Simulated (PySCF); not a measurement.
C₄H₆O₂S, SMILES C=CS(=O)(=O)C=C, geometry in Å:

```xyz
13

C      2.3149     0.4373     0.0230
C      1.2819    -0.3964     0.0862
S     -0.0803    -0.1863    -1.0328
O     -0.4208    -1.5096    -1.5498
O      0.2305     0.9318    -1.9202
C     -1.3994     0.3429     0.0302
C     -2.4392    -0.4603     0.2298
H      3.1885     0.3061     0.6673
H      2.3046     1.2640    -0.6944
H      1.1980    -1.2608     0.7509
H     -1.2890     1.3563     0.4261
H     -3.2912    -0.1438     0.8374
H     -2.4562    -1.4529    -0.2317
```

Simulated rotational absorption lines between 6 and 18 GHz at 1.5 K: rigid rotor with the equilibrium constants and dipole of one optimised conformer (PBE0-D3(BJ)/def2-SVP, PySCF 2.14.0), commonest isotopes; no centrifugal distortion, hyperfine structure, internal rotation or nuclear-spin weights; lines within 1 MHz of each other are summed. Lines of different type are drawn apart.

Q: What are the rotational constants, and what kind of rotor is it?

A: Rotational constants A, B, C = 3.729, 1.789, 1.675 GHz; Ray's κ = −0.89, an asymmetric top on the prolate side.

Q: Which dipole components drive the lines?

A:
|μa|, |μb|, |μc| = 0.02, 4.39, 0.03 D; b-type lines carry 100 % of the intensity in this range.

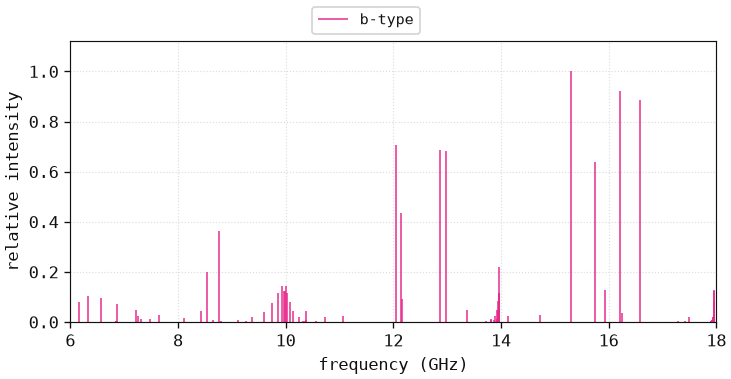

Note: coarse grid, loose stop and no frequency check, small forces are noise and the end may be a saddle.

Timing: the PBE0-D3(BJ)/def2-SVP geometry optimisation behind this (13 atoms in its input) took 42 s of wall time on one thread (processor not recorded).
